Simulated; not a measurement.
# C$_{12}$H$_{8}$O$_{3}$S$_{2}$: what the fields show

The calculation's input:

```
crystal:
  periodic: [false, false, false]
  atoms:
    - {symbol: S, position_ang: [6.207587, 0.123639, -0.142472]}
    - {symbol: C, position_ang: [4.555444, -0.245505, -0.584179]}
    - {symbol: C, position_ang: [4.027808, -0.814724, -1.729119]}
    - {symbol: C, position_ang: [2.608245, -0.728597, -1.610428]}
    - {symbol: C, position_ang: [2.359590, -0.121284, -0.387927]}
    - {symbol: C, position_ang: [1.155933, 0.214026, 0.316830]}
    - {symbol: C, position_ang: [0.924106, 0.800859, 1.553684]}
    - {symbol: C, position_ang: [-0.488420, 0.885161, 1.698958]}
    - {symbol: C, position_ang: [-1.033729, 0.344986, 0.541937]}
    - {symbol: C, position_ang: [-2.386086, 0.163385, 0.098791]}
    - {symbol: C, position_ang: [-2.945271, -0.385598, -1.046437]}
    - {symbol: C, position_ang: [-4.359537, -0.304384, -0.874926]}
    - {symbol: C, position_ang: [-4.575779, 0.296068, 0.352361]}
    - {symbol: S, position_ang: [-6.049637, 0.840954, 1.121356]}
    - {symbol: O, position_ang: [-3.371906, 0.594864, 0.944616]}
    - {symbol: O, position_ang: [-0.034548, -0.067617, -0.299712]}
    - {symbol: O, position_ang: [3.539906, 0.190526, 0.232085]}
    - {symbol: H, position_ang: [6.213094, -0.539789, 1.054438]}
    - {symbol: H, position_ang: [4.607511, -1.250857, -2.549256]}
    - {symbol: H, position_ang: [1.850578, -1.081181, -2.317247]}
    - {symbol: H, position_ang: [1.695152, 1.127866, 2.258260]}
    - {symbol: H, position_ang: [-1.056431, 1.292429, 2.541184]}
    - {symbol: H, position_ang: [-2.392194, -0.807047, -1.891662]}
    - {symbol: H, position_ang: [-5.139693, -0.652362, -1.559932]}
    - {symbol: H, position_ang: [-5.911734, 0.124172, 2.278787]}
basis:
  gaussian: {orbitals: def2-TZVP, fitting: {mean_field: def2-universal-jkfit}, initial_orbitals: start.molden}
hamiltonian: {xc: pbe0, dispersion: d4}
scf: {omitted_lower_state_checks: [starts]}
output: {orbitals: {seedname: orbitals}}
```

Launched as:

```sh
dft run in.yaml --threads 2 --pin off --events-out ev --progress --plain --max-ram 32768MiB --backend cuda --devices 0, --max-vram 18GiB
```

Geometry: PBE-D4/def2-SVP.

Level of theory: RKS PBE0-D4/def2-TZVP.

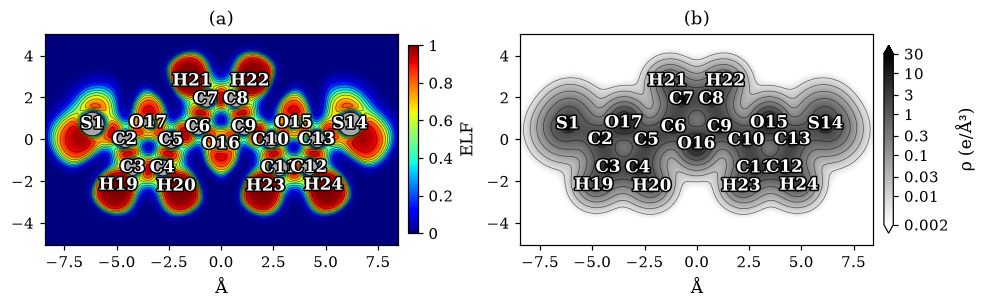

Figure 1. (a) ELF; (b) total electron density on the plane of atoms C8, C7 and H21. Grey discs cover the atomic cores in the ELF map.

**Describe what can be read from this map.**

The plane passes through S, C, O and H nuclei.
C–O (1.37 Å): ρ at the midpoint is about 2.3 e/Å³, with its minimum of 1.9 e/Å³ about 0.5 Å from C; the ELF peaks at about 0.90 between the atoms: a polar covalent bond.
C–C (1.38 Å): the density is about 2.2 e/Å³ at the midpoint; the ELF peaks at about 0.95 between the atoms, as expected for a covalent bond.
C–S (1.75 Å): ρ is about 1.4 e/Å³ halfway; the ELF peaks at about 0.95 between the atoms; localised, covalent bonding.
C–H (1.09 Å): ρ at the midpoint is about 2 e/Å³; the ELF climbs to about 1 towards the hydrogen, as it does in any bond to H (a covalent bond by its length).
C–C (1.43 Å): ρ at the midpoint is about 2 e/Å³; the ELF peaks at about 0.95 between the atoms; localised, covalent bonding.
The ELF also peaks beside O16, S1, S14, O17 and O15, away from the bonds: lone-pair regions.

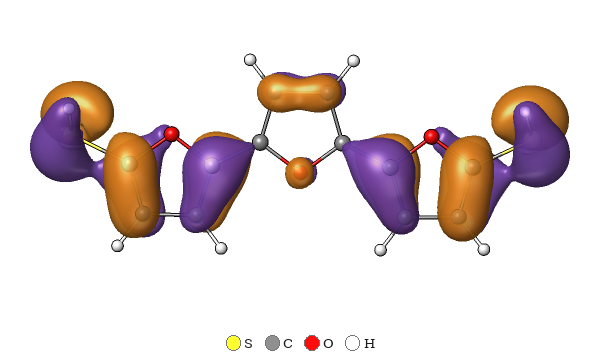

Figure 2. The HOMO−1 at ±0.08 Å⁻³ᐟ² (orange and purple are the two phases), seen across its widest extent.

**What is the character of this orbital?**

Its weight (Hirshfeld) is mainly on S1 (about 15 %), S14 (about 15 %), C10 (about 10 %), C5 (about 10 %), C2 (about 10 %) and C13 (about 10 %). Its energy is −6.71 eV.

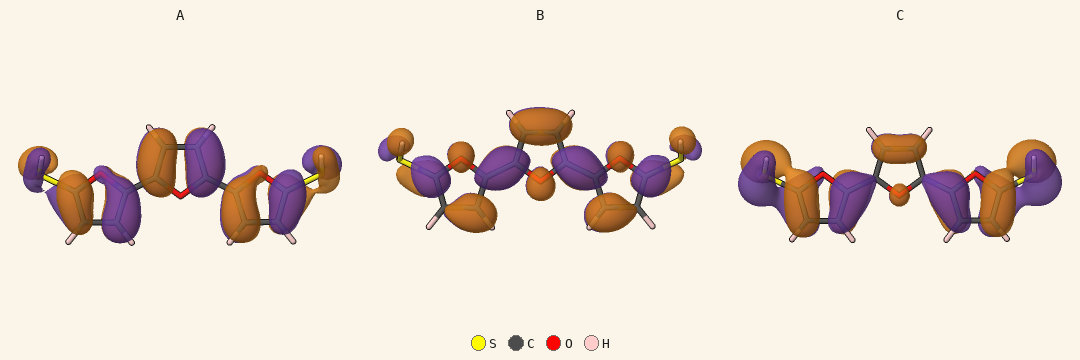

Figure 3. Three frontier orbitals at ±0.06 Å⁻³ᐟ² (orange and purple are the two phases), in no order.

**Order the three orbitals by energy and name them.**

C is the HOMO−1 (−6.71 eV). Its weight (Hirshfeld) is mainly on S1 (about 15 %), S14 (about 15 %), C10 (about 10 %), C5 (about 10 %), C2 (about 10 %) and C13 (about 10 %). A is the HOMO (−5.44 eV). By Hirshfeld shares it lies mainly on C6 (about 10 %), C9 (about 10 %), C13 (about 10 %), C2 (about 10 %), C7 (about 10 %) and C8 (about 10 %). B is the LUMO (−1.71 eV). Its weight (Hirshfeld) is mainly on C6 (about 10 %), C9 (about 10 %), C11 (about 5 %), C4 (about 5 %), O16 (about 5 %), C10 (about 5 %) and C5 (about 5 %).

**What is the HOMO–LUMO gap?**

3.73 eV between the orbital energies.

A run of the PBE0-D4/def2-TZVP single point behind this (25 atoms in its input) took 12 s of wall time on one NVIDIA H100 GPU, with 2 threads of AMD EPYC 7R13. The host and GPU were shared with other jobs. The program was a development build.
